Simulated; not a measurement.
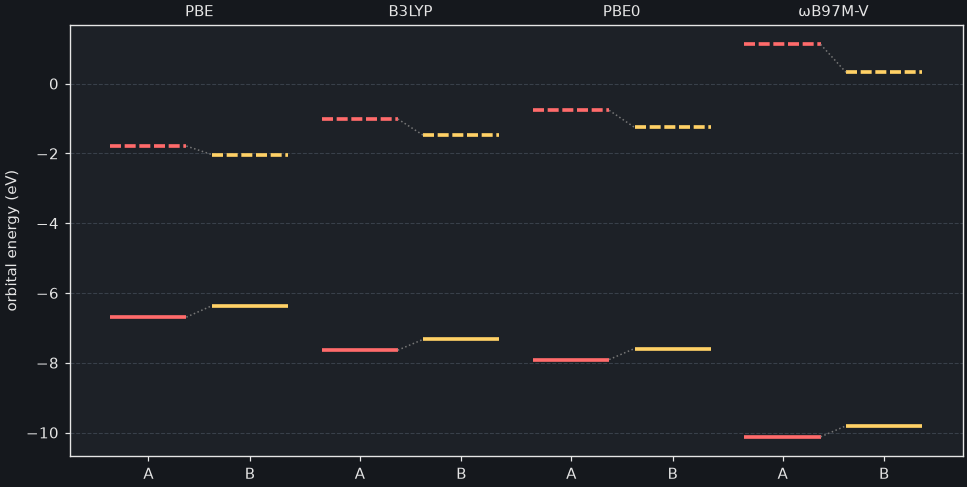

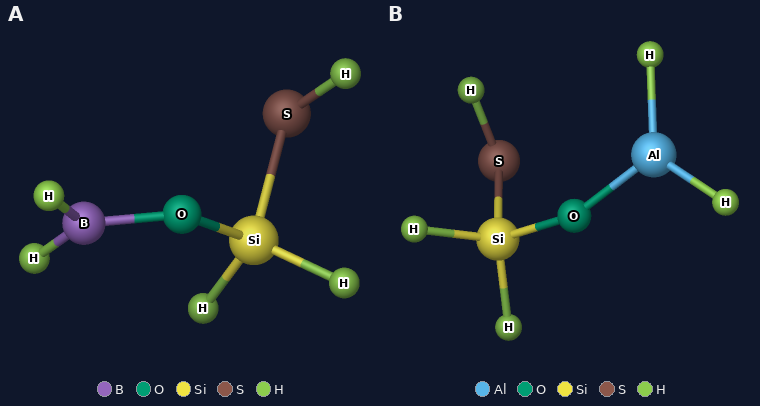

One change: A, BSiH₅SO (SMILES BO[SiH2]S), becomes B, AlSiH₅SO (SMILES [AlH2][O][SiH2]S). BH₂ on O is replaced by AlH₂. HOMO (solid) and LUMO (dashed) computed in def2-TZVPP at PBE0-D4/def2-TZVP geometries, both minima by their frequencies, gas phase. Empty levels above zero depend strongly on the basis.

What does the change do to HOMO and LUMO?

PBE: the HOMO rises by 0.32 eV, the LUMO falls by 0.24 eV, and the separation goes from 4.90 to 4.34 eV. B3LYP: the HOMO rises by 0.31 eV, the LUMO falls by 0.47 eV, and the separation goes from 6.63 to 5.85 eV. PBE0: the HOMO rises by 0.32 eV, the LUMO falls by 0.49 eV, and the separation goes from 7.14 to 6.34 eV. ωB97M-V: the HOMO rises by 0.31 eV, the LUMO falls by 0.80 eV, and the separation goes from 11.25 to 10.13 eV.

Do the functionals agree on the effect?

They agree on the direction for both levels; the HOMO shift lies between 0.31 and 0.32 eV and the LUMO shift between −0.80 and −0.24 eV, while the separations themselves differ by up to 6.3 eV between functionals.

Note: one conformer of each flexible molecule.
